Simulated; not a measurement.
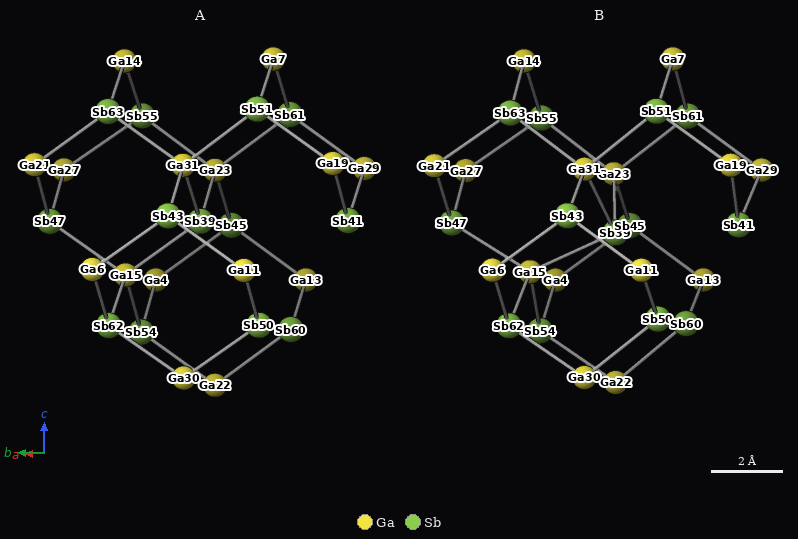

Two geometries of a defect cell of composition Ga31Sb32, drawn at one scale. One is the start of a relaxation, the other its converged end. A ball-and-stick model of the atoms within 5.8 Å of the atom that moves most (axes of the cell of the calculation (origin shifted)), seen from a free direction.

Level of theory: DFT, PBEsol, PAW, plane waves. (plane-wave cutoff 420 eV; k-point mesh 1 × 1 × 1; mesh shifted by (0.25, 0.25, 0.25); collinear spin; atoms relaxed in a fixed cell; force threshold 0.03 eV/Å; at most 80 steps)

Which geometry has the lower energy?

Answer. Structure B is the relaxed one. The energy falls by 1.010 eV per cell of the calculation in 4 geometry steps. The largest force component goes from 0.66 to 0.0089 eV/Å. Sb39 moves most: 0.57 Å along [−1 −1 −1]. By element the largest moves are Sb 0.57 Å, Ga 0.19 Å. The lattice vectors keep their values. Among the contacts that change: Ga15–Sb62 2.600 → 2.679 Å, Ga27–Sb55 2.733 → 2.656 Å, Ga11–Sb50 2.596 → 2.669 Å, Ga15–Sb39 2.645 → 2.707 Å. Among the angles between lasting bonds that change: Sb39–Ga15–Sb47 110.1° → 124.5°, Sb39–Ga23–Sb55 110.9° → 124.5°, Ga23–Sb39–Ga31 109.6° → 96.0°.

The PBEsol relaxation behind this (63 atoms in its input) took 7.2 s on one NVIDIA GB200 GPU, with 8 threads of Arm Neoverse V2. The command was `dft run in.yaml --threads 8 --pin off --max-ram 118750MiB --runs-dir r --events-out ev --progress --plain --backend cuda --devices 0, --max-vram 170GiB`. The host was shared, and the program was a development build.
